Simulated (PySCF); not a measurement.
# NMR shielding calculation of C2H6S2

C2H6S2, computed with GIAO PBE0/pcSseg-1 NMR shielding, non-relativistic, IEF-PCM cyclohexane (PySCF 2.14.0).

The geometry comes from this level: PBE0-D3(BJ)/def2-SVP. Figures and captions count atoms from 1; the log counts them from 0 in places.

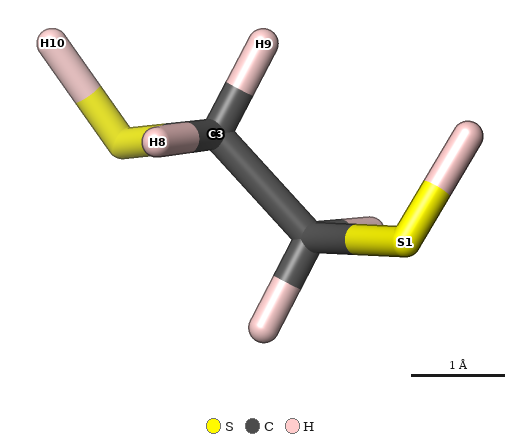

**Figure 1.** The structure (stick view, seen at a tilt; atoms are numbered from 1 in the order of the input). Bond lengths as drawn: C–C 1.52 Å, C–H 1.10 Å, C–S 1.82 to 1.83 Å and H–S 1.35 Å.

Input
```
{"job": {"xc": "PBE0", "basis": "pcSseg-1", "solvent": "cyclohexane", "kind": "nmr", "pop": false}, "charge": 0, "multiplicity": 1}
S      2.213609    -0.278759     0.381107
C      0.462648    -0.720420     0.185653
C     -0.399624     0.443324    -0.265261
S     -2.138402    -0.110913    -0.350169
H      2.473656    -0.092944    -0.931572
H      0.363979    -1.576581    -0.499299
H      0.145879    -1.068252     1.181540
H     -0.298654     1.278153     0.443636
H     -0.073936     0.791866    -1.257564
H     -2.649062     1.058576    -0.789657
```

The first line tells a small driver script what to run in PySCF; the rest is the geometry in Å.

Hardware: 1 CPU thread, shared host.

Run as:
```bash
OMP_NUM_THREADS=1 python <driver script> task.json out
```

What the program printed
```
coarse grid: 9144 points
cycle   1  E = -875.7363156681  dE =  2.048e-01  |g| = 2.101e-01  |ddm| = 2.780e+00
cycle   2  E = -875.7442122348  dE = -7.897e-03  |g| = 1.632e-01  |ddm| = 5.219e-01
cycle   3  E = -875.7515551755  dE = -7.343e-03  |g| = 2.648e-02  |ddm| = 2.254e-01
cycle   4  E = -875.7516534192  dE = -9.824e-05  |g| = 1.430e-02  |ddm| = 3.843e-02
cycle   5  E = -875.7517065944  dE = -5.318e-05  |g| = 3.111e-03  |ddm| = 1.681e-02
cycle   6  E = -875.7517087580  dE = -2.164e-06  |g| = 5.011e-04  |ddm| = 2.751e-03
final grid: 78144 points
cycle   7  E = -875.7801118218  dE = -1.432e-05  |g| = 7.298e-03  |ddm| = 2.015e-02
cycle   8  E = -875.7801009670  dE =  1.085e-05  |g| = 9.737e-03  |ddm| = 1.497e-02
cycle   9  E = -875.7801246553  dE = -2.369e-05  |g| = 6.383e-04  |ddm| = 8.937e-03
cycle  10  E = -875.7801247593  dE = -1.041e-07  |g| = 6.292e-05  |ddm| = 7.810e-04
cycle  11  E = -875.7801247603  dE = -9.725e-10  |g| = 1.956e-05  |ddm| = 9.337e-05
```

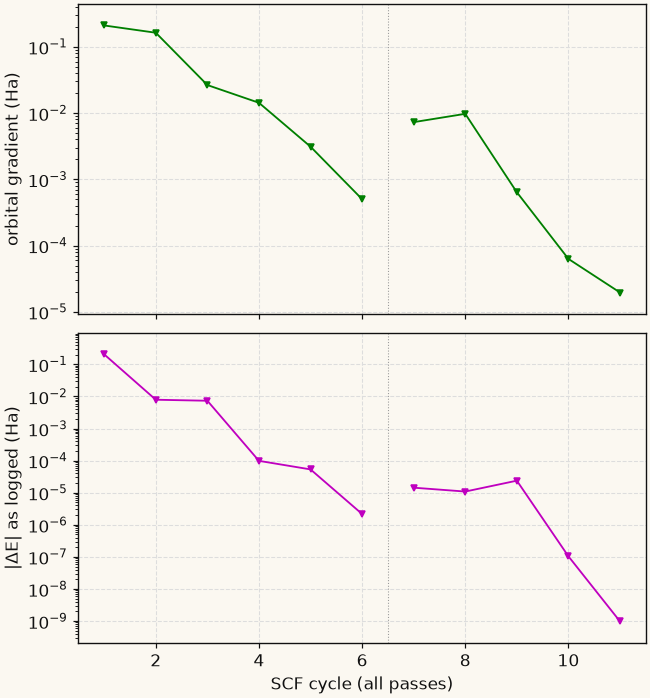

**Figure 2.** Convergence of the self-consistent field: orbital gradient and size of the energy change against the SCF cycle. The dotted line marks the change from a coarse to the final integration grid. The first 6 cycles use a coarse grid, the final grid takes over at cycle 7, and the field converges after 11 cycles in all.

```
converged SCF energy = -875.7801247603

GIAO shielding tensors (ppm)
atom      isotropic    diamagn.    paramagn.     s11        s22        s33       span
  0 S      578.494    1054.664    -476.169    433.362    506.754    795.367    362.006
  1 C      155.441     248.789     -93.348    132.814    157.241    176.267     43.453
  2 C      150.734     249.671     -98.937    128.171    152.445    171.586     43.416
  3 S      611.510    1054.995    -443.484    470.947    506.584    857.000    386.053
  4 H       29.330      28.896       0.434     22.178     27.475     38.336     16.157
  5 H       28.710      29.771      -1.061     21.985     29.933     34.213     12.228
  6 H       29.243      29.592      -0.349     23.048     29.811     34.871     11.823
  7 H       28.620      30.541      -1.922     22.624     29.607     33.629     11.005
  8 H       28.965      31.142      -2.177     22.706     30.231     33.958     11.252
  9 H       29.066      28.566       0.499     21.320     26.214     39.664     18.344
```

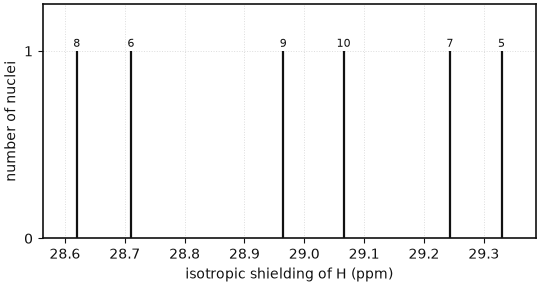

**Figure 3.** Isotropic shieldings of the hydrogen nuclei in this fixed geometry, labelled by atom number; shielding grows to the right, so chemical shift grows to the left. The least shielded is H8 (28.6 ppm), the most shielded H5 (29.3 ppm).

Summary

```json
{"quantity": "outcome", "value": "converged"}
{"quantity": "total energy", "value": "−875.780125 hartree"}
{"quantity": "HOMO", "value": "−6.95 eV"}
{"quantity": "LUMO", "value": "0.28 eV"}
{"quantity": "dipole moment", "value": "1.84 D"}
{"quantity": "isotropic shielding, S", "value": "578.5 to 611.5 ppm"}
{"quantity": "isotropic shielding, C", "value": "150.7 to 155.4 ppm"}
{"quantity": "isotropic shielding, H", "value": "28.6 to 29.3 ppm"}
{"quantity": "wall time", "value": "6.4 s"}
{"quantity": "peak memory", "value": "0.59 GiB"}
```

Hardware: one thread of Arm Neoverse V2. The machine was shared with other jobs.
